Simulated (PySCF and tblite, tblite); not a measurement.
**C4H11NO2Si: a path driven as pyramidal inversion, and NMR exchange**

Aim: the barrier and rate of pyramidal inversion in C4H11NO2Si (`C=CCCN[SiH](O)O`), and what it does to NMR lines.

Computed with tblite 0.8.0 (tight binding) and PySCF 2.14.0 (DFT, with response routines of our own); each step states its level. Atoms count from 0 throughout.

## 1. The molecule as given

19 atoms, charge 0, multiplicity 1; geometry from: force field or distance geometry start.

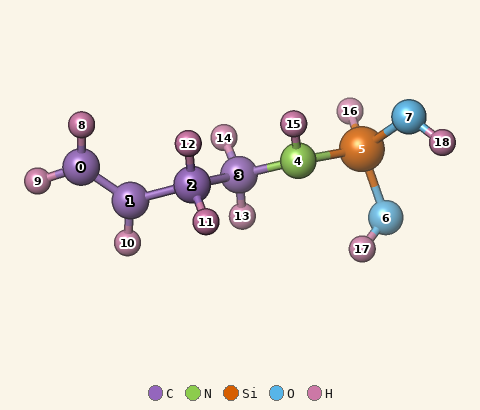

The starting geometry (carbon purple, nitrogen green, silicon orange, oxygen blue, hydrogen pink), atoms numbered.

## 2. GFN2-xTB relaxation, start minimum

The job: settings as JSON, then the geometry in Å.

```
{"job": {"xc": "GFN2-xTB", "basis": "xTB", "kind": "relax"}, "charge": 0, "multiplicity": 1}
C     -3.578900     0.441500     0.532700
C     -2.588700    -0.322200     0.086900
C     -1.210700    -0.379300     0.731500
C     -0.128200     0.092000    -0.257500
N      1.191800    -0.001100     0.384600
Si     2.638900     0.378500    -0.388900
O      2.982500    -0.959600    -1.269200
O      3.730500     0.523600     0.843400
H     -3.468000     1.099100     1.390700
H     -4.558600     0.429200     0.043800
H     -2.754900    -0.977200    -0.762600
H     -1.028300    -1.410800     1.047100
H     -1.198900     0.246700     1.642700
H     -0.152700    -0.547700    -1.149400
H     -0.334900     1.125000    -0.561900
H      1.177600     0.545600     1.250300
H      2.520300     1.609700    -1.182600
H      2.368100    -1.696900    -1.083000
H      4.383300    -0.187000     0.869000
```

Run with:

```console
$ OMP_NUM_THREADS=1 python ens_run.py task.json out
```

This one command runs the whole study; its stages follow in the order run.

What it wrote:

```text
step      E/eV     max force
  0    -735.60245    2.068
  1    -735.68696    0.646
  2    -735.71352    0.518
  3    -735.75817    0.407
  4    -735.77591    0.400
  5    -735.80585    0.348
  6    -735.82644    0.318
  7    -735.83539    0.258
  8    -735.84365    0.193
  9    -735.85037    0.162
 10    -735.85606    0.185
 11    -735.85917    0.124
 12    -735.86055    0.078
 13    -735.86138    0.086
 14    -735.86246    0.085
 15    -735.86413    0.122
 16    -735.86618    0.118
 17    -735.86795    0.099
 18    -735.86917    0.094
 19    -735.87023    0.089
 20    -735.87143    0.098
 21    -735.87264    0.083
 22    -735.87368    0.076
 23    -735.87460    0.069
 24    -735.87563    0.082
 25    -735.87699    0.089
 26    -735.87864    0.106
 27    -735.88039    0.132
 28    -735.88086    0.312
 29    -735.88301    0.089
 30    -735.88413    0.104
 31    -735.88557    0.074
 32    -735.88634    0.072
 33    -735.88730    0.098
 34    -735.88817    0.105
 35    -735.88897    0.103
 36    -735.88972    0.062
 37    -735.89044    0.063
 38    -735.89089    0.161
 39    -735.89141    0.052
 40    -735.89187    0.047
 41    -735.89272    0.060
 42    -735.89343    0.061
 43    -735.89424    0.067
 44    -735.89489    0.067
 45    -735.89570    0.057
 46    -735.89672    0.070
 47    -735.89783    0.075
 48    -735.89872    0.093
 49    -735.89924    0.099
 50    -735.89998    0.075
 51    -735.90063    0.107
 52    -735.90128    0.087
 53    -735.90163    0.063
 54    -735.90215    0.051
 55    -735.90285    0.058
 56    -735.90367    0.079
 57    -735.90474    0.160
 58    -735.90568    0.106
 59    -735.90776    0.089
 60    -735.90944    0.110
 61    -735.91040    0.249
 62    -735.91202    0.090
 63    -735.91341    0.066
 64    -735.91468    0.077
 65    -735.91553    0.075
 66    -735.91609    0.088
 67    -735.91645    0.041
 68    -735.91682    0.064
 69    -735.91723    0.050
 70    -735.91768    0.061
 71    -735.91809    0.042
 72    -735.91841    0.038
 73    -735.91863    0.035
 74    -735.91883    0.036
 75    -735.91904    0.035
 76    -735.91931    0.042
 77    -735.91959    0.040
 78    -735.91987    0.036
 79    -735.92019    0.032
 80    -735.92050    0.037
 81    -735.92077    0.033
 82    -735.92096    0.038
 83    -735.92111    0.031
 84    -735.92125    0.033
 85    -735.92140    0.027
 86    -735.92149    0.023
 87    -735.92156    0.019
 88    -735.92163    0.018
 89    -735.92170    0.024
 90    -735.92178    0.023
 91    -735.92185    0.022
 92    -735.92191    0.019
 93    -735.92198    0.019
 94    -735.92208    0.020
 95    -735.92218    0.020
 96    -735.92225    0.014
 97    -735.92229    0.013
 98    -735.92232    0.013
 99    -735.92236    0.018
100    -735.92241    0.023
101    -735.92248    0.024
102    -735.92254    0.025
103    -735.92261    0.022
104    -735.92269    0.027
105    -735.92279    0.034
106    -735.92291    0.035
107    -735.92305    0.028
108    -735.92320    0.031
109    -735.92335    0.027
110    -735.92348    0.025
111    -735.92359    0.022
112    -735.92368    0.018
113    -735.92375    0.017
114    -735.92379    0.019
115    -735.92382    0.013
116    -735.92385    0.010
117    -735.92387    0.010
118    -735.92390    0.013
119    -735.92393    0.017
120    -735.92398    0.018
121    -735.92402    0.015
122    -735.92405    0.019
123    -735.92409    0.018
124    -735.92413    0.021
125    -735.92419    0.024
126    -735.92424    0.019
127    -735.92430    0.022
128    -735.92436    0.023
129    -735.92444    0.028
130    -735.92453    0.025
131    -735.92461    0.025
132    -735.92470    0.022
133    -735.92476    0.019
134    -735.92481    0.015
135    -735.92484    0.015
136    -735.92486    0.020
137    -735.92489    0.016
138    -735.92491    0.014
139    -735.92492    0.011
140    -735.92493    0.011
141    -735.92494    0.007
142    -735.92495    0.005
143    -735.92496    0.006
144    -735.92496    0.006
145    -735.92497    0.005
146    -735.92497    0.006
147    -735.92498    0.006
148    -735.92498    0.005
149    -735.92499    0.007
150    -735.92500    0.009
151    -735.92501    0.010
152    -735.92502    0.010
153    -735.92503    0.008
154    -735.92505    0.011
155    -735.92507    0.012
156    -735.92509    0.009
157    -735.92511    0.011
158    -735.92513    0.010
159    -735.92516    0.013
160    -735.92518    0.010
161    -735.92519    0.008
162    -735.92520    0.005
163    -735.92521    0.005
164    -735.92521    0.005
165    -735.92522    0.005
166    -735.92522    0.005
167    -735.92522    0.005
168    -735.92523    0.004
169    -735.92523    0.004
170    -735.92523    0.003
171    -735.92524    0.004
172    -735.92524    0.004
173    -735.92524    0.003
174    -735.92524    0.002
```

Wall time 1.1 s (1 thread of Arm Neoverse V2, shared host).

Gain 0.323 eV; displacement 0.32 Å root mean square.

## 3. Relaxed scan, inversion

The job: settings as JSON, then the geometry in Å.

```
{"job": {"xc": "GFN2-xTB", "basis": "xTB", "coordinate": [["t", [15, 3, 5, 4], 0.3333333333333333], ["t", [3, 5, 15, 4], 0.3333333333333333], ["t", [5, 15, 3, 4], 0.3333333333333333]], "kind": "drive"}, "charge": 0, "multiplicity": 1}
C     -3.640120     0.228642     0.492519
C     -2.539781    -0.348590     0.047976
C     -1.216669    -0.300458     0.739480
C     -0.155596     0.383810    -0.134951
N      1.138490     0.346465     0.498294
Si     2.612411     0.222197    -0.365329
O      2.593738    -1.076374    -1.346463
O      3.684383     0.138236     0.861664
H     -3.656286     0.778669     1.419448
H     -4.572532     0.172870    -0.043182
H     -2.550369    -0.893324    -0.887545
H     -0.877310    -1.317245     0.954485
H     -1.305968     0.236618     1.685906
H     -0.073099    -0.137446    -1.090797
H     -0.476561     1.414371    -0.344818
H      1.154361     0.862891     1.363742
H      2.966641     1.257771    -1.327381
H      2.306407    -1.923787    -1.015622
H      4.598058    -0.036066     0.660410
```

What it wrote:

```text
point  coordinate     E/eV
  0     13.500     -735.92084
  1      9.200     -735.91158
  2      4.700     -735.90410
  3      0.400     -735.89203
  4     -4.100     -735.89014
  5     -8.400     -735.87999
  6    -12.800     -735.86698
  7    -17.200     -735.86241
```

Run time: 1.2 s. Hardware: 1 thread of Arm Neoverse V2, shared host.

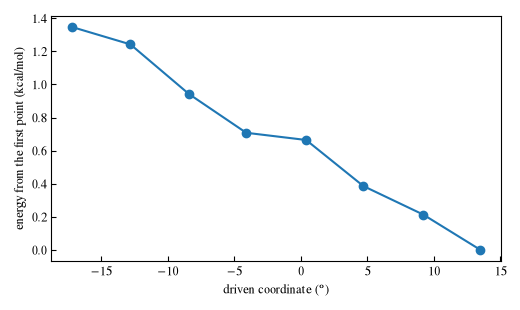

Energy along the scan.

## 4. Barriers, rates and exchange

The job: settings as JSON, then the geometry in Å.

```
{"job": {"smiles": "C=CCCN[SiH](O)O", "charge": 0, "mult": 1, "motion": "inversion", "what": "nitrogen", "atoms": [4], "drives": [{"terms": [["t", [15, 3, 5, 4], 0.3333333333333333], ["t", [3, 5, 15, 4], 0.3333333333333333], ["t", [5, 15, 3, 4], 0.3333333333333333]], "neg": true, "n": 8}], "study": "path", "level": {"kind": "nmr", "xc": "CAM-B3LYP", "basis": "pcSseg-1", "solvent": "acetonitrile"}, "fields": [60, 500, 600], "first": 2, "seed": 519, "kind": "path"}, "charge": 0, "multiplicity": 1}
C     -3.640120     0.228642     0.492519
C     -2.539781    -0.348590     0.047976
C     -1.216669    -0.300458     0.739480
C     -0.155596     0.383810    -0.134951
N      1.138490     0.346465     0.498294
Si     2.612411     0.222197    -0.365329
O      2.593738    -1.076374    -1.346463
O      3.684383     0.138236     0.861664
H     -3.656286     0.778669     1.419448
H     -4.572532     0.172870    -0.043182
H     -2.550369    -0.893324    -0.887545
H     -0.877310    -1.317245     0.954485
H     -1.305968     0.236618     1.685906
H     -0.073099    -0.137446    -1.090797
H     -0.476561     1.414371    -0.344818
H      1.154361     0.862891     1.363742
H      2.966641     1.257771    -1.327381
H      2.306407    -1.923787    -1.015622
H      4.598058    -0.036066     0.660410
```

What it wrote:

```text
stationary points (kcal/mol above the start)
  n  kind          group   xTB      DFT    lowest mode

the driven structure fell back to the start
```

The study is incomplete (the driven structure fell back to the start), so no barrier is given.

## 5. Summary of results

| quantity | value |
| --- | --- |
| stages that failed or stayed incomplete | 1 |

What this shows: A part of the study did not end soundly; only values from sound steps are given.
